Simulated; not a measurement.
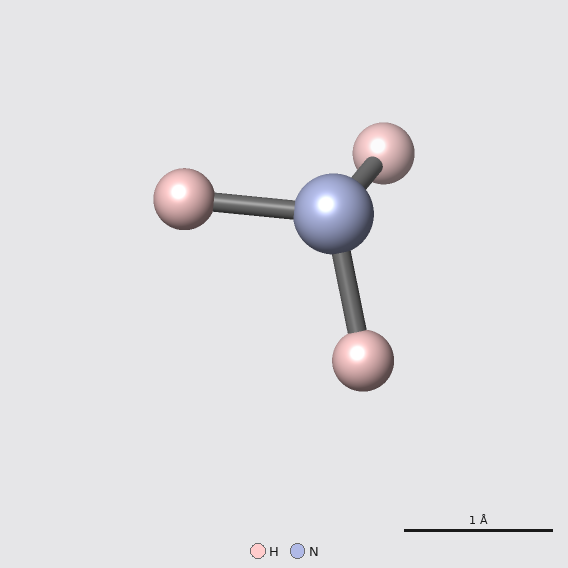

A ball-and-stick model of a molecule. Every bond is drawn as one stick, whatever its order.

Computed geometry: PBE0-D4/def2-TZVP optimisation.

Description:

Formula NH3. The point group is C3v. Coordination: 1 N trigonal pyramidal.

The parts below concern this one geometry. Atoms keep their numbers from picture to picture.

## Shape

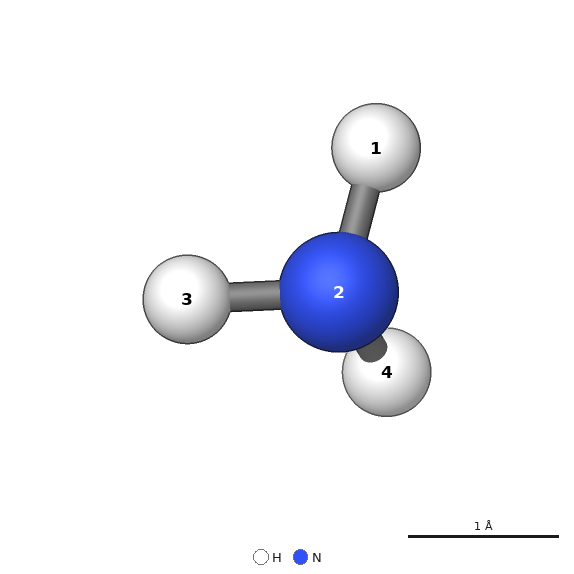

Numbered structure.

Give these bond angles: H1–N2–H3.

| angle | degrees |
| --- | --- |
| H1–N2–H3 | 107.1 |

## Electronic properties

Properties computed with RKS PBE0-D4/def2-TZVPP.

What does the calculation give?

- HOMO energy (Kohn–Sham orbital): −7.58 eV
- LUMO energy (Kohn–Sham orbital): 1.03 eV
- HOMO–LUMO gap: 8.62 eV

## Charges

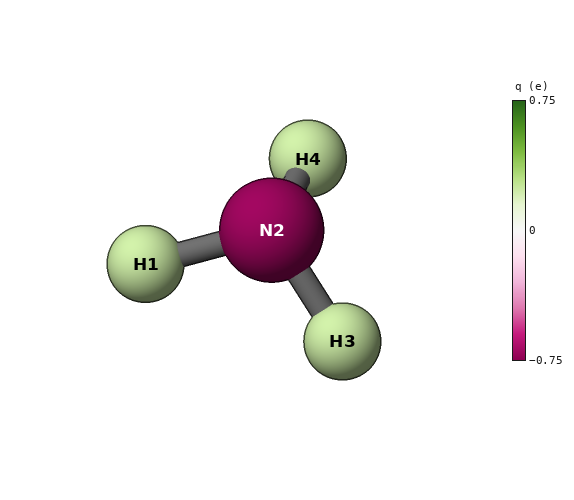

Atoms are coloured by their Mulliken charges. Properties computed with RKS PBE0-D4/def2-TZVP.

List the Mulliken charges.

```json
{"atom": "H1", "value (e)": "0.23"}
{"atom": "N2", "value (e)": "−0.70"}
{"atom": "H3", "value (e)": "0.23"}
{"atom": "H4", "value (e)": "0.23"}
```

## Thermal motion

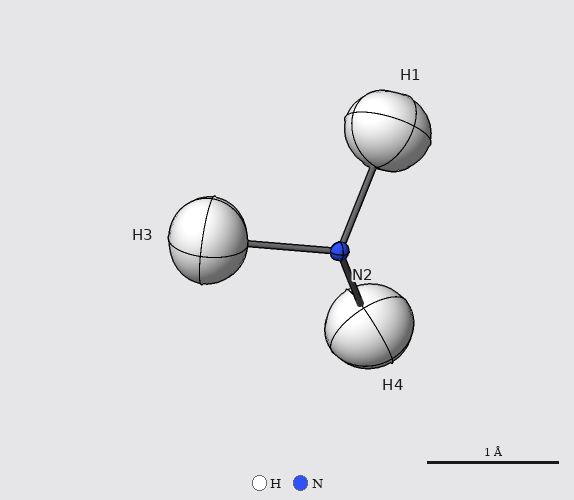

Displacement ellipsoids at the 50 % level, enlarged 3 times, from the internal vibrations of the free molecule (harmonic, no overall translation or rotation; no half-axis is drawn under 0.075 Å). Vibrations computed with RKS PBE0-D4/def2-TZVP. Temperature: 100 K.

Question: Which atom has the largest mean-square displacement?

Answer: H1, H3, H4, with U_eq = 0.0051 Å².

Give the displacement parameters, one line for each set of equivalent atoms.

```
      atom  U_eq (Å²)   rms amplitudes (Å)
H1, H3, H4     0.0051  0.066, 0.073, 0.074
        N2    0.00011  0.008, 0.008, 0.014
```

Mulliken values depend strongly on the basis set and can even reverse the polarity of a bond.

Wall times with 4 atoms in the input: PBE0-D4/def2-TZVPP, 0.25 s; PBE0-D4/def2-TZVP relaxation, 0.85 s; PBE0-D4/def2-TZVP vibrational analysis, 1.5 s. They ran on 4 threads of AMD EPYC 7R13. Launch command: `dft run in.yaml --threads 4 --pin off --events-out ev --progress --plain --max-ram 66560MiB --backend cpu`. Each time covers all that its run computed. The hosts were shared, so the times are rough. The program was a development build.
